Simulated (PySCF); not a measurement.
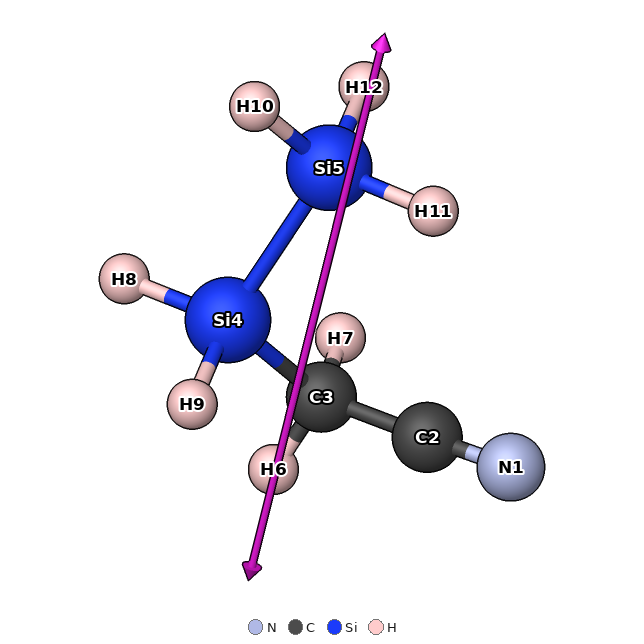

The double arrow shows the direction of the transition dipole to excited singlet state 7 (its length means nothing). Computed geometry: PBE0-D3(BJ)/def2-SVP optimisation. No frequency run is at hand to confirm it as a minimum. Method: TDDFT PBE0/6-31G*, vertical, gas phase, core orbitals frozen in the response (PySCF 2.14.0).

> Where does the transition lie, and how strong is it?

8.14 eV (152 nm), oscillator strength 0.22, mainly HOMO → LUMO+2 (weight 0.57); transition dipole 2.64 D.

Cost: the TDDFT PBE0/6-31G* run behind this (12 atoms in its input) needed 7.9 s on one thread of Arm Neoverse V1, with a peak memory of 0.51 GiB. The host was shared, so the time is rough.
